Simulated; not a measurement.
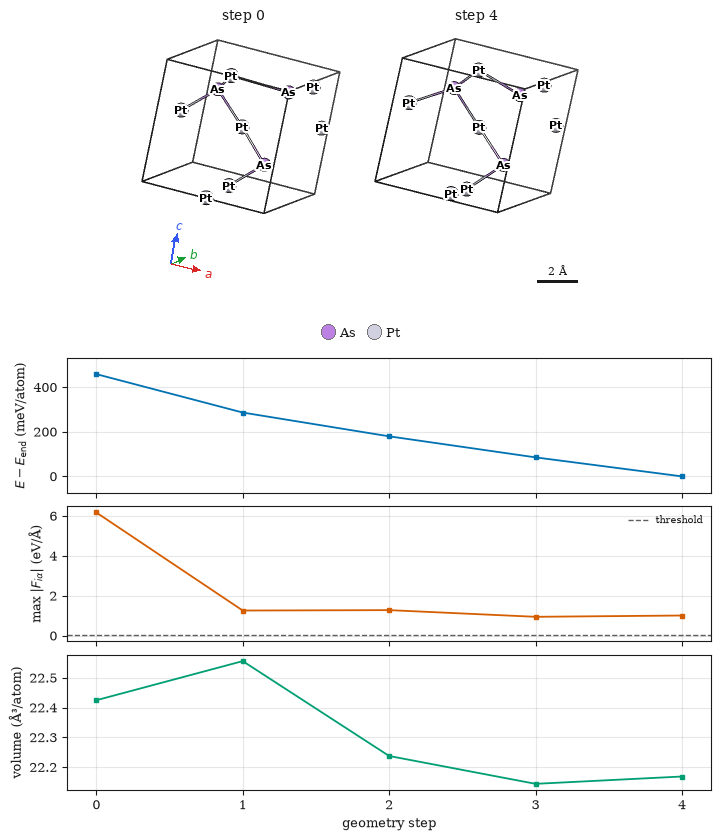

First and last geometry of a relaxation of crystalline AsPt2 (a generated structure, set up in P1) (coarse preliminary run), with the history of the run. Style: ball-and-stick. Shown: the cell of the calculation, reduced to other axes, slightly off an axis. Lengths and directions refer to the drawn axes.

All numbers below come from an electronic-structure code, DFT PBE, scalar-relativistic, plane waves, PAW. (plane-wave cutoff 420 eV; k-point mesh 4 × 4 × 4; occupations gaussian; smearing width 0.2 eV; no spin polarisation; cell and atoms relaxed; force threshold 0.025 eV/Å; at most 60 steps)

**Did the run converge, and what did it change?**

The run was cut off at its time limit before the relaxation converged, so the last structure is only a point on the way. After 4 geometry steps the energy has fallen by 459 meV per atom. Largest force component: 6.2 eV/Å at the start, 1 eV/Å at the end. The pressure goes from 4.82 to 1.83 GPa. The atom that moves furthest relative to the cell is a Pt atom (0.65 Å along [3 −2 2]). By element the largest moves are Pt 0.65 Å, As 0.34 Å. The drawn cell changes as follows: a 6.443 → 6.474 Å (+0.5 %), b 6.561 → 6.493 Å (−1.0 %), c 6.610 → 6.671 Å (+0.9 %), α 60.4° → 60.7°, β 89.9° → 88.6°, γ 61.0° → 58.9°; the volume changes by −1.1 %. Near-neighbour distances that change, for instance: As–Pt 3.050 → 2.524 Å, Pt–Pt 3.187 → 2.673 Å, As–Pt 3.223 → 2.729 Å, Pt–Pt 3.001 → 2.655 Å. Bond angles that change, for instance: As–Pt–As 178.6° → 145.9°, As–Pt–As 168.5° → 146.0°, Pt–As–Pt 92.1° → 113.9°. The space group stays P1 (No. 1). The run took 9.7 min on 1 thread of Intel(R) Xeon(R) Processor @ 2.50GHz (Skylake/Cascade Lake) (shared host), peak memory 0.77 GiB.
